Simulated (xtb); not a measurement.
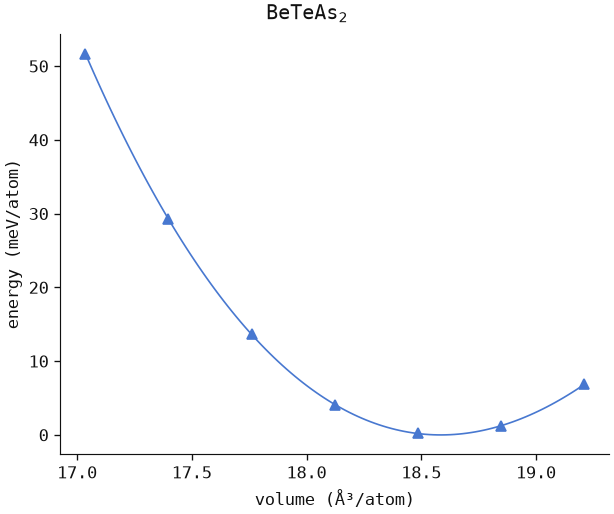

How it was computed, with xtb 6.7.1: interatomic potential or force field; energies at scaled volumes of the given cell, shape and fractions fixed, counted from the fit's minimum, third-order Birch-Murnaghan fit.

method GFN-FF; potentials GFN FF.

The given structure:
```xyz
4
Lattice="3.5517 0.0000 0.0000 -1.7759 3.0759 0.0000 0.0000 0.0000 6.6357" Properties=species:S:1:pos:R:3 pbc="T T T"
Be    0.0000    0.0000    0.0000
Te    0.0000    0.0000    3.3179
As    0.0000    2.0506    1.6258
As    1.7759    1.0253    5.0100
```

Energy against volume for BeTeAs₂, space group P-3m1 (No. 164) (cell built by us, not taken from a database).

A third-order Birch–Murnaghan fit gives V0 = 18.59 Å³/atom, B0 = 110 GPa and B′ = 4.2. The energy is 51.66 meV/atom at volume 17.04 Å³/atom and 6.84 meV/atom at 19.21 Å³/atom; the lowest computed point is at volume 18.49 Å³/atom (0.27 meV/atom), in a single well.

Caveats: periodic GFN-FF energy per atom depends on the supercell; shape and atomic fractions are frozen while scaling, which makes layered, chain and framework solids too stiff.

Input file:
```
BeTeAs2
1.0
    3.5517248200      0.0000000000      0.0000000000
   -1.7758624100      3.0758839200      0.0000000000
    0.0000000000      0.0000000000      6.6357349700
Be Te As
1 1 2
Direct
    0.0000000000      0.0000000000      0.0000000000
    0.0000000000      0.0000000000      0.5000000000
    0.3333333300      0.6666666700      0.2450000000
    0.6666666700      0.3333333300      0.7550000000
```

Launched with:
```bash
xtb POSCAR --gfnff --grad
# again on the cell scaled to each volume, in the same folder, so with the first run's topology
```

Cost: the xtb run behind this took 0.36 s on one thread of Arm Neoverse N1. The host was shared, so the time is rough.
